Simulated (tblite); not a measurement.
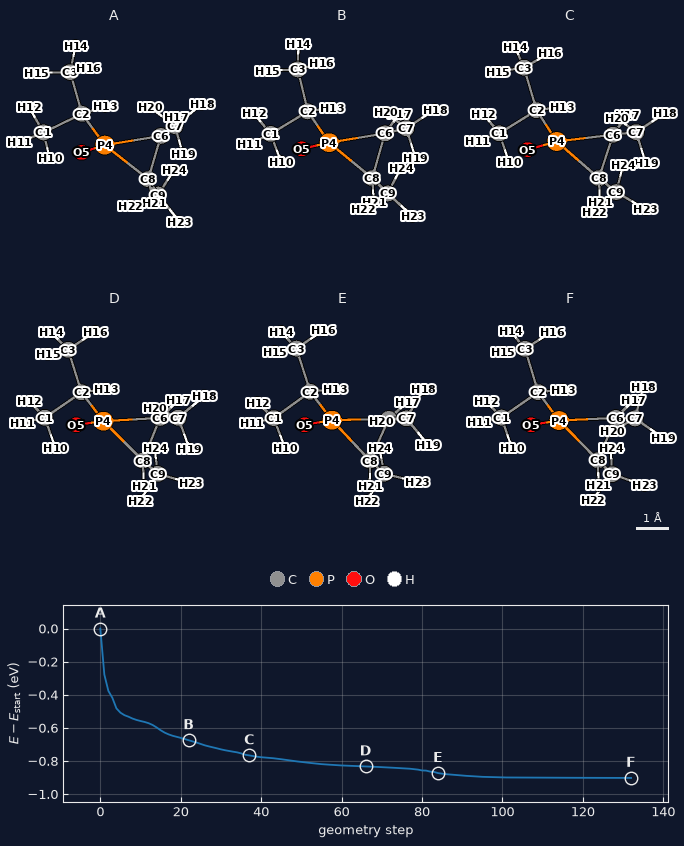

Frames of a relaxation of C₇H₁₅OP, marked on the history of the run. A ball-and-stick model, seen from a free direction.

The calculation used tblite, GFN2-xTB geometry optimisation, gas phase. 

**Describe the path.**

The largest move after the best rigid fit is that of H20, 1.38 Å. By element the largest moves are H 1.38 Å, O 0.40 Å, C 0.35 Å, P 0.26 Å. Near-neighbour distances that change, for instance: C6–C8 1.491 → 1.568 Å, C2–P4 1.796 → 1.849 Å, P4–O5 1.514 → 1.470 Å, C1–H12 1.132 → 1.089 Å. Among the angles between lasting bonds that change: C2–P4–C8 122.5° → 114.7°, C1–C2–P4 114.3° → 107.2°, P4–C8–C9 120.5° → 127.2°. Among other motions, torsion angles change about C6–C7 by about 55°, C8–C9 by about 45°, C2–C3 by about 40°. The energy falls by 0.902 eV in 132 geometry steps. From step 0 to 22: H20 moves most (0.38 Å), energy −0.674 eV. From step 22 to 37: H16 moves most (0.46 Å), energy −0.092 eV. From step 37 to 66: H24 moves most (0.41 Å), energy −0.067 eV. From step 66 to 84: H20 moves most (0.41 Å), energy −0.040 eV. From step 84 to 132: H19 moves most (0.36 Å), energy −0.029 eV.

```
step  E − E(0), eV
   0        0.0000
   1       -0.2777
   2       -0.3759
   3       -0.4182
   4       -0.4816
   5       -0.5077
   6       -0.5227
   7       -0.5319
   8       -0.5431
   9       -0.5515
  10       -0.5579
  16       -0.6281
  23       -0.6811
  29       -0.7229
  36       -0.7617
  42       -0.7804
  49       -0.8023
  55       -0.8184
  61       -0.8274
  68       -0.8343
  74       -0.8417
  81       -0.8574
  87       -0.8811
  93       -0.8920
 100       -0.8986
 106       -0.8997
 113       -0.9005
 119       -0.9009
 126       -0.9016
 132       -0.9018
```
